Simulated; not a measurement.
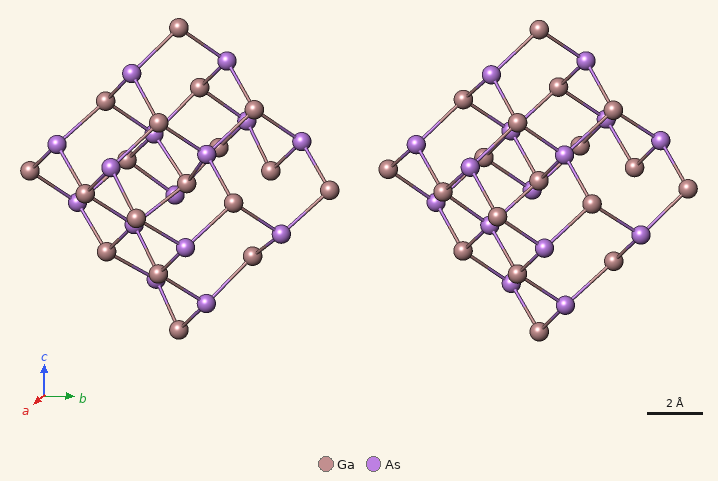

Two geometries of a defect cell of composition Ga$_{31}$As$_{31}$, drawn at one scale. One is the start of a relaxation, the other its converged end. The picture is a ball-and-stick view of the atoms within 5.8 Å of the atom that moves most (axes of the cell of the calculation (origin shifted)), seen slightly off an axis.

These are results of DFT, PBEsol, PAW, plane waves, not measurements. Set-up: plane-wave cutoff 420 eV; k-point mesh 1 × 1 × 1; mesh shifted by (0.25, 0.25, 0.25); no spin polarisation; atoms relaxed in a fixed cell; force threshold 0.03 eV/Å; at most 80 steps.

Question: Which one is relaxed?

Answer: The left one is the relaxed one. The atom that moves furthest is a Ga atom (0.27 Å roughly along [−1 2 −1]). By element the largest moves are Ga 0.27 Å, As 0.23 Å. The cell stays as it was. Among the contacts that change: As–Ga 2.393 → 2.466 Å, As–Ga 2.440 → 2.511 Å, As–Ga 2.430 → 2.492 Å, As–Ga 2.414 → 2.468 Å. Among the angles between lasting bonds that change: As–Ga–As 108.7° → 101.6°, As–Ga–As 109.2° → 116.1°, As–Ga–As 108.8° → 115.2°. Over 3 geometry steps the energy falls by 0.726 eV per cell of the calculation. The largest force component goes from 0.77 to 0.013 eV/Å. The run took 5.3 s on 1 × NVIDIA GB200 with 8 threads of Arm Neoverse-V2, peak memory 2 GiB.
